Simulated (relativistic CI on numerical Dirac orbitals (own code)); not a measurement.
```
atom V  Z=23  charge=3  electrons=20
nucleus A=51  rms_radius_fm=3.6002
hamiltonian dirac-coulomb  breit=on  qed=on  c_scale=1
orbitals kli  potential=per-configuration
slater_scale 0.8
correlation none
mixing on
configurations
  [Ar] 3d2
  [Ne] 3s2 3p5 3d3
end
absorption M2,3 T=10 lorentz=0.8 gauss=0.3
crystal_field Oh 10Dq=9300
```

Multiplet model: relativistic Dirac–Coulomb–Breit theory, one configuration a step, Slater integrals scaled by 0.8, 10 K, Voigt broadening (Lorentzian 0.8 eV, Gaussian 0.3 eV full widths), computed with a radial Dirac CI code. Dichroism is for the ground state at zero temperature, magnetised by an exchange field of 10 meV on Sz.

The M₂,₃ X-ray absorption spectrum that results, with the strongest transitions as sticks:

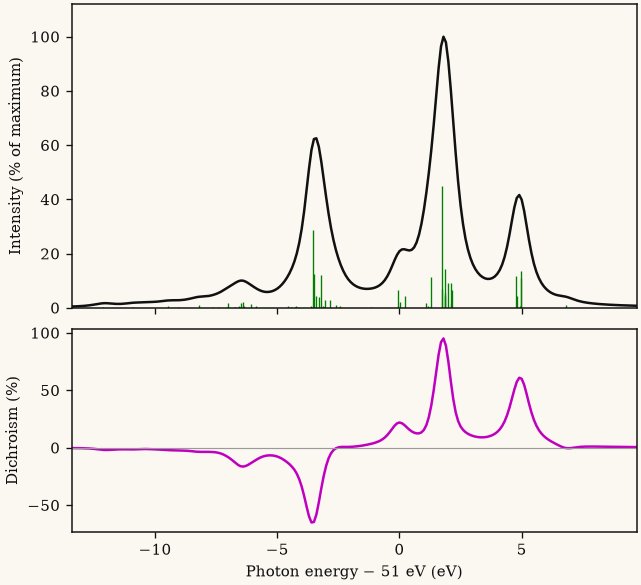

The main maxima lie at 44.5 eV (10), 47.6 eV (63), 52.8 eV (100) and 55.9 eV (42), heights in % of the largest; the centroid is at 51.1 eV. The ground state has S = 1.00. The circular dichroism (Δm = −1 less Δm = +1) is largest at 52.8 eV, 95 % of the isotropic maximum. The magnetised ground state has ⟨Lz⟩ = 1.49 and ⟨Sz⟩ = −1.00.

Known limits: free-ion energies, so absolute edge positions are off by a few eV from solids; core and valence shell share one n, so the strongest features autoionise and are far broader and can lie several eV off in experiment.
